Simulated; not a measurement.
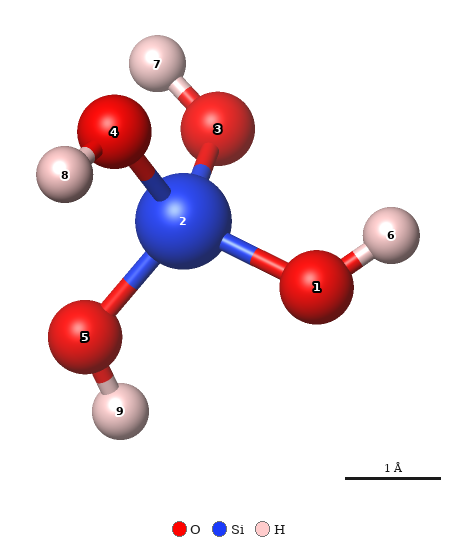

Figure 1. The starting structure (ball-and-stick view, seen at a tilt; atoms are numbered from 1 in the order of the input).

Run report: SiH₄O₄, geometry relaxation

- system: SiH₄O₄, SMILES O[Si](O)(O)O
- method: PBE0-DH/CRENBL, RKS, dispersion D3(BJ), core potentials CRENBL

The geometry comes from this level: PBE0-D4/def2-TZVP. Figures and captions count atoms from 1; the log counts them from 0 in places.

### The program's output
```
The last accepted step is kept in runs//last_step.txt (removed where the run ends without a failure and the disk answers)
Functional definition: PBE0-DH
  name "PBE0-DH"
  parameter a = 1/2
  parameter c = 1/8
  exchange = (1 - a)*pbe_x + a*exact_x
  correlation = (1 - c)*pbe_c + c*(mp2_os + mp2_ss)
401 factors; integrals over basis functions are off by at most 3.0e1 eV
mean field evaluation 1: about -1897.6178 eV, gradient 7.7e1 eV
mean field evaluation 2: about -1897.6200 eV, gradient 7.7e1 eV
mean field evaluation 4: about -1907.0167 eV, gradient 1.5e0 eV
mean field evaluation 8: about -1907.0219 eV, gradient 2.0e-2 eV
mean field evaluation 16: about -1907.0219 eV, gradient 2.9e-7 eV
mean field -1907.02191569 eV, -70.0817627759 hartree, gradient 2.9e-7 eV, S^2 0.000000; 0 other end points of the search recorded, 0 dependent functions left out
reference -1907.02193088 eV, -70.0817633338 hartree; 16, 16 occupied and 80, 80 virtual orbitals, 401 factors
second order -19.98645107 eV of doubles, -0.00000000 eV of singles
the calculation of the forces begins
relax step   1: F+E_penalty+E_count = -1909.65513132 eV  Δ(F+E_penalty+E_count) = +0.000e0 eV  max|allowed force component| = 1.327e0 eV/Å  Δτ_max = 0.0000 Å  (35 SCF iters, accepted)
these checks for a lower state are left out or cut short: starts, cluster_reference, orbital_swaps, neighbouring_geometries, increment
401 factors; integrals over basis functions are off by at most 3.0e1 eV
mean field -1907.24117293 eV, -70.0898203308 hartree, gradient 2.0e-6 eV, S^2 0.000000; 0 other end points of the search recorded, 0 dependent functions left out
reference -1907.24118847 eV, -70.0898209018 hartree; 16, 16 occupied and 80, 80 virtual orbitals, 401 factors
second order -20.16844035 eV of doubles, -0.00000000 eV of singles
the calculation of the forces begins
relax step   2: F+E_penalty+E_count = -1909.89524709 eV  Δ(F+E_penalty+E_count) = -2.401e-1 eV  max|allowed force component| = 6.846e-1 eV/Å  Δτ_max = 0.0602 Å  (34 SCF iters, accepted)
these checks for a lower state are left out or cut short: starts, cluster_reference, orbital_swaps, neighbouring_geometries, increment
401 factors; integrals over basis functions are off by at most 3.0e1 eV
mean field evaluation 32: about -1907.3348 eV, gradient 1.6e-6 eV
mean field -1907.33478457 eV, -70.0932604952 hartree, gradient 1.6e-6 eV, S^2 0.000000; 0 other end points of the search recorded, 0 dependent functions left out
reference -1907.33480044 eV, -70.0932610783 hartree; 16, 16 occupied and 80, 80 virtual orbitals, 401 factors
second order -20.30249868 eV of doubles, -0.00000000 eV of singles
the calculation of the forces begins
relax step   3: F+E_penalty+E_count = -1910.00333756 eV  Δ(F+E_penalty+E_count) = -1.081e-1 eV  max|allowed force component| = 2.373e-1 eV/Å  Δτ_max = 0.0810 Å  (33 SCF iters, accepted)
these checks for a lower state are left out or cut short: starts, cluster_reference, orbital_swaps, neighbouring_geometries, increment
401 factors; integrals over basis functions are off by at most 3.0e1 eV
mean field -1907.34844117 eV, -70.0937623658 hartree, gradient 3.1e-6 eV, S^2 0.000000; 0 other end points of the search recorded, 0 dependent functions left out
reference -1907.34845703 eV, -70.0937629486 hartree; 16, 16 occupied and 80, 80 virtual orbitals, 401 factors
second order -20.25568043 eV of doubles, -0.00000000 eV of singles
the calculation of the forces begins
relax step   4: F+E_penalty+E_count = -1910.01101698 eV  Δ(F+E_penalty+E_count) = -7.679e-3 eV  max|allowed force component| = 1.568e-1 eV/Å  Δτ_max = 0.0114 Å  (29 SCF iters, accepted)
these checks for a lower state are left out or cut short: starts, cluster_reference, orbital_swaps, neighbouring_geometries, increment
401 factors; integrals over basis functions are off by at most 3.0e1 eV
mean field -1907.36363653 eV, -70.0943207849 hartree, gradient 9.2e-7 eV, S^2 0.000000; 0 other end points of the search recorded, 0 dependent functions left out
reference -1907.36365240 eV, -70.0943213684 hartree; 16, 16 occupied and 80, 80 virtual orbitals, 401 factors
second order -20.14811464 eV of doubles, -0.00000000 eV of singles
the calculation of the forces begins
relax step   5: F+E_penalty+E_count = -1910.01268343 eV  Δ(F+E_penalty+E_count) = -1.666e-3 eV  max|allowed force component| = 1.541e-1 eV/Å  Δτ_max = 0.0325 Å  (34 SCF iters, accepted)
these checks for a lower state are left out or cut short: starts, cluster_reference, orbital_swaps, neighbouring_geometries, increment
401 factors; integrals over basis functions are off by at most 3.0e1 eV
mean field -1907.36723998 eV, -70.0944532095 hartree, gradient 7.3e-6 eV, S^2 0.000000; 0 other end points of the search recorded, 0 dependent functions left out
reference -1907.36725582 eV, -70.0944537915 hartree; 16, 16 occupied and 80, 80 virtual orbitals, 401 factors
second order -20.15189803 eV of doubles, -0.00000000 eV of singles
the calculation of the forces begins
relax step   6: F+E_penalty+E_count = -1910.01681417 eV  Δ(F+E_penalty+E_count) = -4.131e-3 eV  max|allowed force component| = 4.238e-3 eV/Å  Δτ_max = 0.0193 Å  (29 SCF iters, accepted)
401 factors; integrals over basis functions are off by at most 3.0e1 eV
mean field evaluation 64: about -1907.3672 eV, gradient 2.1e-2 eV
```

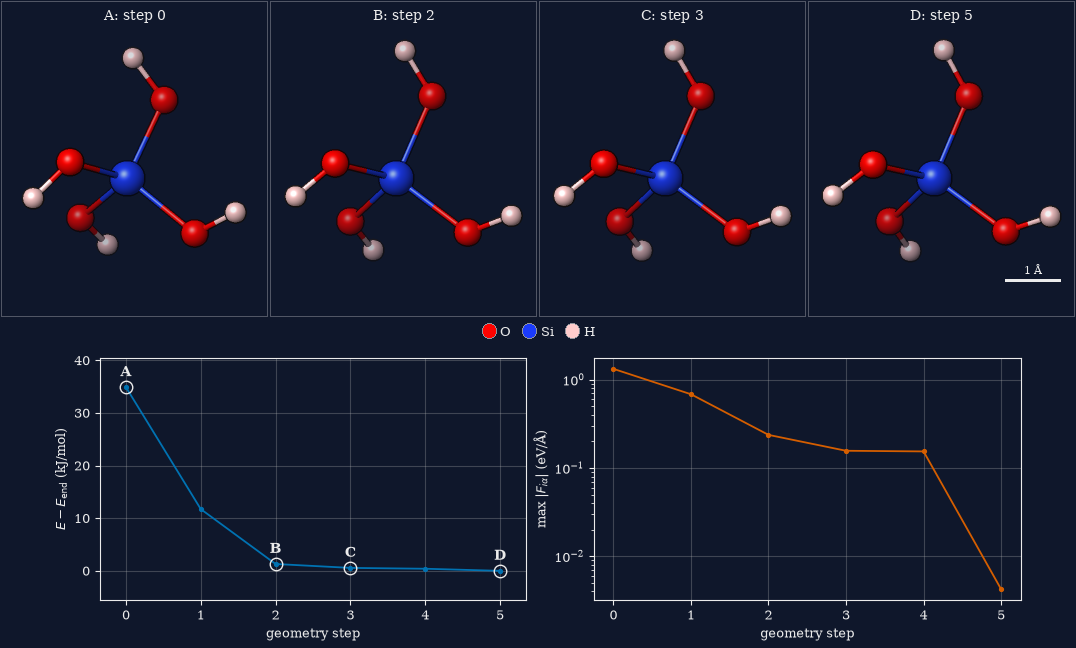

Figure 2. Frames of the relaxation (ball-and-stick view, seen at a tilt) above the curves, on which the letters mark them (the first geometry is step 0 here and step 1 in the log).

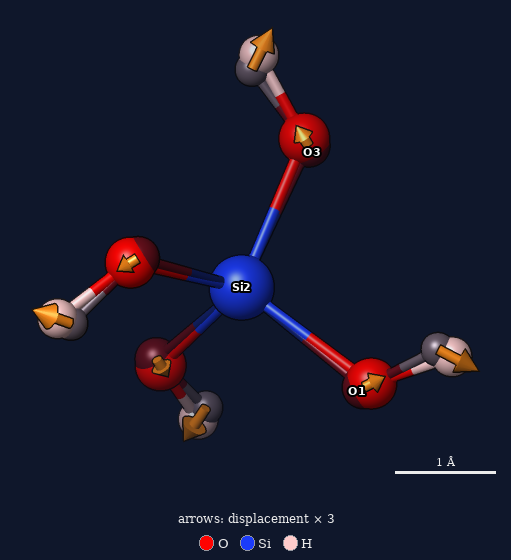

Figure 3. Start (faint) and end (solid) with the displacements as orange arrows, magnified 3 times (ball-and-stick view, seen at a tilt). The two geometries are laid on each other by the best rigid fit. After 5 geometry steps the energy has fallen by 34.9 kJ/mol. Largest force component: 1.3 eV/Å at the start, 0.0042 eV/Å at the end. The largest moves after the best rigid fit, 0.16 Å, are those of H6, H7, H8 and H9. By element the largest moves are H 0.16 Å, O 0.09 Å. Si stays in place. Among the contacts that change: O1–Si2 1.631 → 1.671 Å. Among the angles that change: Si2–O5–H9 116.6° → 127.1°. (Atoms are counted from 1 in the order of the input.)

```
mean field -1907.36723998 eV, -70.0944532095 hartree, gradient 7.3e-6 eV, S^2 0.000000; 1 other end points of the search recorded, 0 dependent functions left out
reference -1907.36725582 eV, -70.0944537915 hartree; 16, 16 occupied and 80, 80 virtual orbitals, 401 factors
second order -20.15189803 eV of doubles, -0.00000000 eV of singles
the calculation of the forces begins
Total energy: -1910.01683001 eV, -70.1918238468 hartree
Atom 0 at    -0.930453     0.805648    -1.129637 Å, force     0.001132     0.001014     0.004238 eV/Å
Atom 1 at     0.000014     0.000015     0.000026 Å, force     0.000104     0.000096     0.000082 eV/Å
Atom 2 at     1.587603     0.371284    -0.364223 Å, force    -0.003943    -0.000118    -0.002613 eV/Å
Atom 3 at    -0.092670    -1.668023     0.000225 Å, force     0.003452     0.002872     0.000723 eV/Å
Atom 4 at    -0.564399     0.491157     1.493739 Å, force    -0.000852    -0.003761    -0.002633 eV/Å
Atom 5 at    -0.700012     0.991283    -2.041475 Å, force    -0.000087    -0.002700    -0.000981 eV/Å
Atom 6 at     2.367938    -0.131918    -0.125748 Å, force     0.000107     0.000411     0.002905 eV/Å
Atom 7 at    -0.746259    -2.210310     0.444917 Å, force    -0.002357     0.000629    -0.001527 eV/Å
Atom 8 at    -0.921740     1.350884     1.722186 Å, force     0.002444     0.001558    -0.000194 eV/Å
Dipole moment:    -0.000088    -0.000066    -0.000104 e Å
```

### Trajectory as extended XYZ (Å, eV, eV/Å), 6 frames, from step=1 to step=6
```
9
Properties=species:S:1:pos:R:3:forces:R:3 step=1 energy=-1909.65513
O    -0.9690    0.7763   -1.0576   -0.5098   0.6300  -1.0670
Si    0.0000    0.0000    0.0000   -0.0003   0.0003  -0.0003
O     1.5276    0.4337   -0.3721    1.3274   0.0379  -0.1833
O    -0.0431   -1.6293   -0.0599   -0.2801  -1.2961   0.1957
O    -0.5154    0.4194    1.4895   -0.5372   0.6275   1.0552
H    -0.6395    0.8698   -1.9523   -0.3908   0.3501  -0.4531
H     2.2263   -0.1352   -0.0462    0.6522   0.1591  -0.1725
H    -0.7680   -2.0561    0.3987   -0.0161  -0.6930   0.0036
H    -0.8188    1.3214    1.6000   -0.2454   0.1841   0.6217
9
Properties=species:S:1:pos:R:3:forces:R:3 step=2 energy=-1909.89525
O    -0.9657    0.7941   -1.0856   -0.0415   0.2624  -0.6631
Si    0.0000    0.0000    0.0000   -0.0001   0.0002  -0.0001
O     1.5572    0.4188   -0.3761    0.6846  -0.2020   0.0343
O    -0.0551   -1.6543   -0.0414   -0.3355  -0.5804   0.2473
O    -0.5363    0.4415    1.5030   -0.3075   0.5196   0.3819
H    -0.6621    0.9084   -1.9925   -0.3118   0.1969  -0.0664
H     2.2827   -0.1341   -0.0670    0.2345   0.2255  -0.1859
H    -0.7689   -2.1146    0.4128    0.1619  -0.3229  -0.0991
H    -0.8517    1.3401    1.6468   -0.0847  -0.0992   0.3512
9
Properties=species:S:1:pos:R:3:forces:R:3 step=3 energy=-1910.00334
O    -0.9486    0.8177   -1.1206    0.2373  -0.0987  -0.0821
Si    0.0000    0.0000    0.0000    0.0000   0.0000   0.0000
O     1.5902    0.3878   -0.3810   -0.0450  -0.2193   0.1505
O    -0.0732   -1.6789   -0.0075   -0.1936   0.1354   0.1301
O    -0.5683    0.4735    1.5089    0.0015   0.1826  -0.1986
H    -0.6886    0.9712   -2.0362   -0.1127   0.0193   0.1542
H     2.3522   -0.1362   -0.1085   -0.0886   0.1416  -0.0946
H    -0.7573   -2.1899    0.4401    0.1629   0.0230  -0.0987
H    -0.9063    1.3549    1.7047    0.0384  -0.1839   0.0391
9
Properties=species:S:1:pos:R:3:forces:R:3 step=4 energy=-1910.01102
O    -0.9405    0.8178   -1.1238    0.1556  -0.0915  -0.0072
Si    0.0000    0.0000    0.0000    0.0000   0.0000   0.0000
O     1.5903    0.3793   -0.3787   -0.0796  -0.1249   0.1035
O    -0.0782   -1.6764   -0.0008   -0.1073   0.1322   0.0605
O    -0.5715    0.4793    1.5033    0.0314   0.0842  -0.1568
H    -0.6923    0.9817   -2.0385   -0.0588   0.0102   0.0828
H     2.3592   -0.1359   -0.1174   -0.0483   0.0745  -0.0504
H    -0.7519   -2.1990    0.4443    0.0868   0.0135  -0.0518
H    -0.9151    1.3531    1.7117    0.0202  -0.0981   0.0194
9
Properties=species:S:1:pos:R:3:forces:R:3 step=5 energy=-1910.01268
O    -0.9351    0.7881   -1.1360    0.0375   0.1095  -0.1460
Si    0.0001    0.0001    0.0001   -0.0008  -0.0004  -0.0008
O     1.5886    0.3782   -0.3463    0.1535  -0.1003  -0.0334
O    -0.1060   -1.6658   -0.0132   -0.0592  -0.1277   0.1221
O    -0.5472    0.4996    1.4959   -0.1316   0.1188   0.0573
H    -0.6967    1.0025   -2.0424   -0.0393  -0.0536   0.1541
H     2.3717   -0.1382   -0.1353   -0.1390   0.0907  -0.0201
H    -0.7417   -2.2148    0.4546    0.0977   0.1027  -0.0892
H    -0.9337    1.3503    1.7227    0.0811  -0.1396  -0.0440
9
Properties=species:S:1:pos:R:3:forces:R:3 step=6 energy=-1910.01681
O    -0.9305    0.8056   -1.1296    0.0011   0.0010   0.0042
Si    0.0000    0.0000    0.0000    0.0001   0.0001   0.0001
O     1.5876    0.3713   -0.3642   -0.0039  -0.0001  -0.0026
O    -0.0927   -1.6680    0.0002    0.0035   0.0029   0.0007
O    -0.5644    0.4912    1.4937   -0.0009  -0.0038  -0.0026
H    -0.7000    0.9913   -2.0415   -0.0001  -0.0027  -0.0010
H     2.3679   -0.1319   -0.1257    0.0001   0.0004   0.0029
H    -0.7463   -2.2103    0.4449   -0.0024   0.0006  -0.0015
H    -0.9217    1.3509    1.7222    0.0024   0.0016  -0.0002
```

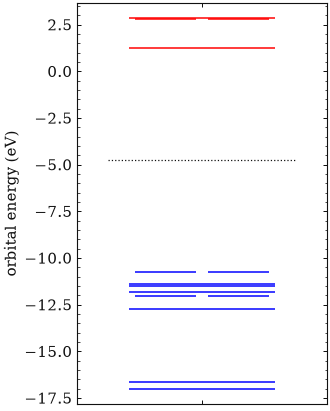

Figure 4. Orbital energies near the frontier; the dotted line parts filled from empty levels, and levels within 0.02 eV of each other stand side by side. Highest filled −10.75 eV, lowest empty 1.22 eV, 11.97 eV apart.

The run was set up as follows.

### Input file
```yaml
crystal:
  periodic: [false, false, false]
  atoms:
    - {symbol: O, position_ang: [-0.969050, 0.776350, -1.057560]}
    - {symbol: Si, position_ang: [0.000010, 0.000030, -0.000040]}
    - {symbol: O, position_ang: [1.527610, 0.433680, -0.372150]}
    - {symbol: O, position_ang: [-0.043140, -1.629280, -0.059900]}
    - {symbol: O, position_ang: [-0.515400, 0.419370, 1.489460]}
    - {symbol: H, position_ang: [-0.639460, 0.869750, -1.952330]}
    - {symbol: H, position_ang: [2.226280, -0.135170, -0.046190]}
    - {symbol: H, position_ang: [-0.768040, -2.056130, 0.398680]}
    - {symbol: H, position_ang: [-0.818790, 1.321420, 1.600040]}
basis:
  gaussian: {orbitals: CRENBL.json, fitting: {mean_field: x2c-jfit}}
hamiltonian: {xc: {name: PBE0-DH}, dispersion: {method: d3bj, functional: pbe0}}
correlation: {electrons: all}
relax: {}
output: {orbitals: {seedname: orbitals}}
```

Launched with:
```bash
dft run input.yaml --threads 1 --pin off --max-ram 3480MiB --events-out events.jsonl --progress --plain --runs-dir runs
```

### Summary

| quantity | value |
| --- | --- |
| outcome | converged |
| total energy | −70.191824 hartree |
| SCF energy | −70.094454 hartree |
| dispersion energy | −0.004799 hartree |
| basis functions | 96 |
| largest force | 0.005 eV/Å |
| SCF solution under orbital rotations | stable |
| HOMO | −10.75 eV |
| LUMO | 1.22 eV |
| dipole moment | 0.00 D |
| hardware | 1 thread of Arm Neoverse V1, 112 GiB of memory available, shared host |
| wall time | 42 s |
| peak memory | 0.41 GiB |
